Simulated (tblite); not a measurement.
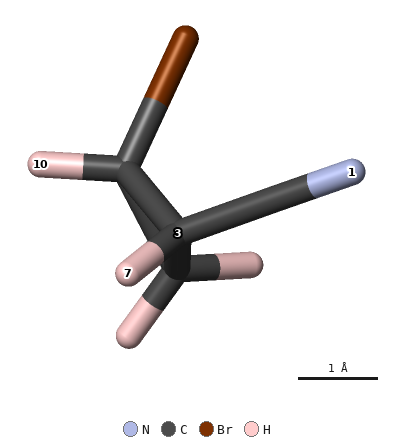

The structure as given in the input (stick view, seen at an oblique angle; atoms are numbered from 1 in the order of the input).

Run report: C₄H₄BrN, molecular dynamics

- system: C₄H₄BrN
- method: GFN2-xTB Langevin dynamics, gas phase (tblite 0.8.0)

### The input
```
{"job": {"dt": 1.5, "steps": 8000, "equilibration": 400, "friction": 0.005, "h_mass": 4.0, "temperature": 220, "xc": "GFN2-xTB", "basis": "xTB", "kind": "md"}, "charge": 0, "multiplicity": 1}
N      0.532492     0.625837     2.638114
C      0.040957     0.450763     1.620793
C     -0.573047     0.225146     0.356959
C     -0.124713    -0.963106    -0.463150
C      0.218418     0.413175    -0.913580
Br     2.050266     1.008089    -0.830233
H     -1.620934     0.506174     0.334153
H     -0.871594    -1.517984    -1.011523
H      0.666786    -1.573860    -0.053020
H     -0.283100     0.844383    -1.768623
```

The first line tells a small driver script what to run in tblite; the rest is the geometry in Å.

Run on 1 CPU thread, shared host.

Launch command:
```bash
OMP_NUM_THREADS=1 python <driver script> task.json out
```

### Output
```
t/fs     T/K   E - E0/eV
     0.0    212.9     0.0000
   525.0    239.0     0.2654
  1050.0    214.0     0.2830
  1575.0    151.2     0.1622
  2100.0    258.1     0.2293
  2625.0    213.8     0.2131
  3150.0    197.9     0.2482
  3675.0    236.1     0.2957
  4200.0    214.0     0.1994
  4725.0    132.8     0.1727
  5250.0    241.8     0.1867
  5775.0    233.2     0.2040
  6300.0    127.5     0.2706
  6825.0    190.4     0.2394
  7350.0    238.8     0.2408
  7875.0    273.7     0.2384
  8400.0    295.9     0.1500
  8925.0    170.3     0.1764
  9450.0    151.0     0.2160
  9975.0    187.4     0.2047
 10500.0    159.4     0.1406
 11025.0    214.2     0.1979
 11550.0    270.4     0.3161
 12075.0    280.4     0.2978
 12600.0    162.1     0.2645
```

### Trajectory as extended XYZ (Å, eV, eV/Å), 10 of the 25 frames kept, from step=0 to step=8400
```
10
Properties=species:S:1:pos:R:3:forces:R:3 step=0 time_fs=0.0 energy=-477.20653 temperature=212.9
N     0.5325    0.6258    2.6381    0.0000   0.0000  -0.0020
C     0.0410    0.4508    1.6208   -0.0010   0.0000   0.0010
C    -0.5730    0.2251    0.3570    0.0000   0.0010   0.0000
C    -0.1247   -0.9631   -0.4631    0.0000  -0.0010   0.0000
C     0.2184    0.4132   -0.9136    0.0000   0.0000   0.0020
Br    2.0503    1.0081   -0.8302    0.0000   0.0000  -0.0010
H    -1.6209    0.5062    0.3342    0.0010  -0.0010   0.0000
H    -0.8716   -1.5180   -1.0115   -0.0020   0.0010  -0.0020
H     0.6668   -1.5739   -0.0530    0.0020   0.0010   0.0010
H    -0.2831    0.8444   -1.7686    0.0010  -0.0010   0.0020
10
Properties=species:S:1:pos:R:3:forces:R:3 step=1050 time_fs=1575.0 energy=-477.04436 temperature=151.2
N    -1.6250   -0.2322    0.7013    0.1780   0.2920  -0.6420
C    -1.2584    0.0460   -0.3519   -0.5610  -0.2530   0.9850
C    -0.7511    0.2680   -1.6578   -0.8060   1.0150   0.4010
C     0.3967   -0.6248   -1.9474   -0.0290  -1.7800  -0.7250
C     0.6599    0.7875   -1.7534    0.4910   1.0520   0.1370
Br    1.7152    1.4263   -0.2291   -0.3770  -0.1440  -0.2990
H    -1.5095    0.6287   -2.3628    0.4290  -0.2820   0.0650
H     0.4941   -1.0658   -2.9263    0.0870   0.0220  -0.2270
H     0.5528   -1.3523   -1.1663    0.4590   0.0330   0.1570
H     0.8708    1.3832   -2.6345    0.1280   0.0450   0.1470
10
Properties=species:S:1:pos:R:3:forces:R:3 step=1750 time_fs=2625.0 energy=-476.99343 temperature=213.8
N    -1.8064    2.8244   -2.5377    0.3310  -1.1520  -0.0160
C    -1.1501    1.8885   -2.6919   -0.3820   1.5840  -0.2180
C    -0.1397    0.9356   -2.9853   -1.2370  -0.5850   1.0320
C    -0.0142   -0.2831   -2.0648    0.7420   1.0080  -0.5090
C     1.0068    0.8240   -2.0640    0.9030  -0.1910   0.3080
Br    0.9584    1.9644   -0.4620    0.3500  -0.2290  -0.4230
H    -0.0357    0.7216   -4.0072    0.3230   0.0230  -1.2650
H     0.2337   -1.2246   -2.5287   -0.1030  -0.0290   0.2090
H    -0.6486   -0.2537   -1.2082   -0.3380  -0.4730   0.2780
H     2.0101    0.7149   -2.5150   -0.5910   0.0440   0.6060
10
Properties=species:S:1:pos:R:3:forces:R:3 step=2800 time_fs=4200.0 energy=-477.00715 temperature=214.0
N    -1.7981    1.8914   -2.5080    0.3480  -0.5520  -0.3350
C    -0.8782    1.2965   -2.8587   -1.4260   1.5520   0.9150
C     0.3260    0.7011   -3.2132    0.0970  -1.1330  -1.9400
C     0.8213   -0.4370   -2.3620    0.5090   0.2500   0.0790
C     1.5608    0.8615   -2.3971   -1.1170   0.1370   0.9780
Br    1.3570    2.0388   -0.8683    0.3030  -0.0370   0.0190
H     0.3622    0.5772   -4.3340    0.3280   0.1050   1.0540
H     1.3078   -1.2070   -2.8997    0.3300  -0.8300  -0.3840
H     0.3327   -0.7947   -1.4732   -0.2910   0.3120   0.0700
H     2.5114    0.9212   -2.8381    0.9200   0.1970  -0.4540
10
Properties=species:S:1:pos:R:3:forces:R:3 step=3850 time_fs=5775.0 energy=-477.00256 temperature=233.2
N    -0.9887   -0.3289   -1.7637    0.8470   0.3530  -1.5980
C    -0.4086    0.0580   -2.6898   -0.7230  -0.4730   1.9620
C     0.3147    0.7341   -3.6963    0.5140   0.9880  -0.3200
C     1.4140    0.1127   -4.5046    0.6470  -1.5040  -0.7750
C     1.7946    1.1426   -3.5008   -0.7960  -0.7340  -0.1830
Br    2.7434    0.7371   -1.9021    0.1290  -0.3730   0.3480
H    -0.3079    1.5279   -4.1279    0.1840  -0.2990  -0.1630
H     1.5325    0.2798   -5.6040   -0.2660   0.2230   1.1290
H     1.6774   -0.9581   -4.2872   -0.3630   1.0900   0.0060
H     2.1450    2.0899   -3.8252   -0.1720   0.7290  -0.4070
10
Properties=species:S:1:pos:R:3:forces:R:3 step=4550 time_fs=6825.0 energy=-476.96709 temperature=190.4
N    -0.0671   -0.7148   -2.5197   -0.3130  -0.3560   0.0180
C     0.3446    0.0842   -3.2228    0.6900   0.0200   0.4830
C     0.9398    1.1415   -3.9561   -0.9880   0.1820  -1.0130
C     2.3775    1.0711   -4.4481    0.7310  -2.1750   1.1170
C     2.0049    2.0045   -3.3748   -0.0400   0.7660   0.6600
Br    2.4258    1.8621   -1.4747    0.2380  -0.2980  -0.2470
H     0.1077    1.6048   -4.5367    0.9370  -0.0370  -0.0070
H     2.6770    1.3776   -5.4196   -0.0870   0.5380  -0.4700
H     2.9844    0.1526   -4.1472   -1.0170   1.0900  -0.2720
H     1.9931    3.0599   -3.5772   -0.1500   0.2690  -0.2680
10
Properties=species:S:1:pos:R:3:forces:R:3 step=5600 time_fs=8400.0 energy=-477.05654 temperature=295.9
N    -1.6960    1.5491   -4.4126   -1.9060  -1.9250  -0.8630
C    -0.9563    2.3005   -4.0259    1.9900   1.9750   0.7380
C     0.0103    3.2693   -3.6151    0.0250  -0.7030  -0.2530
C     1.3490    3.3081   -4.3521   -0.7140  -0.3900  -0.0510
C     1.2883    2.8077   -2.9810    0.6700  -0.1290   1.3890
Br    1.8161    0.9391   -2.7256   -0.3890   0.2070   0.0770
H    -0.4501    4.1812   -3.2489    0.2120   0.0230  -0.0220
H     1.7656    4.2576   -4.5271    0.4560   0.8410  -0.3800
H     1.5452    2.5295   -5.0714   -0.1620   0.2310  -0.4110
H     1.6962    3.3896   -2.1508   -0.1810  -0.1300  -0.2230
10
Properties=species:S:1:pos:R:3:forces:R:3 step=6650 time_fs=9975.0 energy=-477.00179 temperature=187.4
N     0.1951    1.3095   -5.6715    0.1130   0.9870   1.2550
C     0.2707    2.0042   -4.7493   -0.4950  -1.7080  -2.1940
C     0.3936    2.8215   -3.6286    0.1180   0.2970  -0.1160
C     1.7422    2.8304   -2.9866    1.6760   1.6690   0.7130
C     0.5869    2.2831   -2.2750    0.3860  -1.7230   1.0280
Br    0.6572    0.3583   -1.8353   -0.2400   0.4280  -0.2460
H    -0.1285    3.7460   -3.6322   -0.5240   0.6850  -0.3630
H     2.1392    3.8116   -2.5990   -0.3220  -1.0360  -0.5930
H     2.5236    2.1666   -3.3353   -0.1910   0.0640  -0.0950
H     0.2166    2.8145   -1.4396   -0.5230   0.3360   0.6110
10
Properties=species:S:1:pos:R:3:forces:R:3 step=7350 time_fs=11025.0 energy=-477.00864 temperature=214.2
N     2.7465    1.3065   -3.6829   -1.0900   0.2190  -0.2400
C     1.6650    1.6901   -3.8003    2.5440  -0.7980   0.2450
C     0.4027    2.2652   -3.8457   -0.6800   1.0510   0.8870
C     0.2033    3.4082   -2.8600   -0.9860  -0.0950   0.6830
C    -0.4888    2.0909   -2.6510   -0.8670  -0.1280  -0.1250
Br    0.0037    0.7974   -1.3151    0.1790   0.0730   0.2230
H     0.0157    2.4129   -4.8071   -0.7020  -0.0860  -1.2370
H    -0.5088    4.2346   -3.0671    0.8860  -0.5450  -0.1370
H     1.0184    3.6512   -2.1914   -0.0400   0.0820  -0.1290
H    -1.5867    2.0140   -2.7731    0.7550   0.2270  -0.1700
10
Properties=species:S:1:pos:R:3:forces:R:3 step=8400 time_fs=12600.0 energy=-476.94203 temperature=162.1
N     4.4333    1.0443   -3.0227   -0.3150   0.0340   0.2470
C     3.6992    1.8196   -2.6077   -0.1690   0.3890  -0.0010
C     2.9178    2.9638   -2.2052    0.6880   0.3760  -0.8610
C     3.1206    3.4510   -0.7493    0.1990  -0.4360  -1.7690
C     1.8066    2.9568   -1.2305    0.0460  -0.6290   1.1100
Br    1.2780    1.2493   -0.4730   -0.3060   0.0090  -0.1060
H     2.8650    3.6383   -3.0950   -0.0270  -0.1790   0.9320
H     3.2801    4.4697   -0.5791   -0.0520   1.4040   0.0950
H     3.8375    2.8690   -0.2283    0.0450  -0.7350   0.6320
H     1.0058    3.6822   -1.2587   -0.1090  -0.2330  -0.2790
```

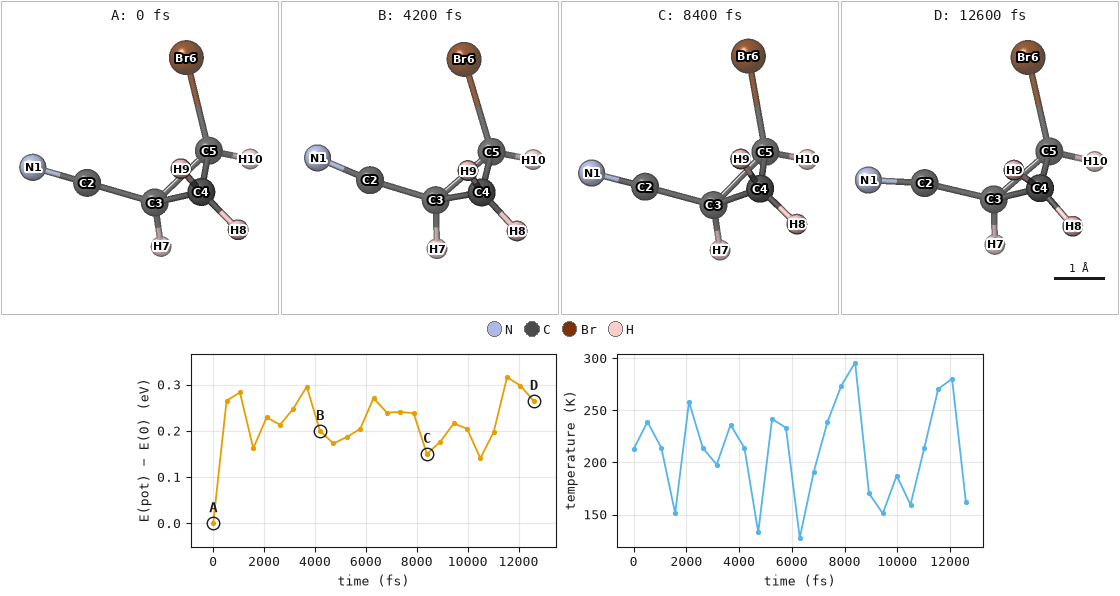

Frames of the molecular dynamics (ball-and-stick, seen at a tilt) above the curves, on which the letters mark them. The trajectory kept here has 25 frames over 12600 fs. The temperature starts at 213 K, ranges from 128 to 296 K and averages 209 K over the second half. The potential energy ends 0.264 eV above its first value. After an unweighted best fit of the last frame on the first, the root-mean-square displacement is 0.12 Å, and N1 has moved furthest (0.24 Å).

### Key numbers

```csv
quantity,value
outcome,finished
mean temperature over the second half,209 K
trajectory,"25 frames kept, 12600 fs"
wall time,58 s
peak memory,0.57 GiB
```

Hardware used: one thread of Arm Neoverse N1. The machine was shared with other jobs.
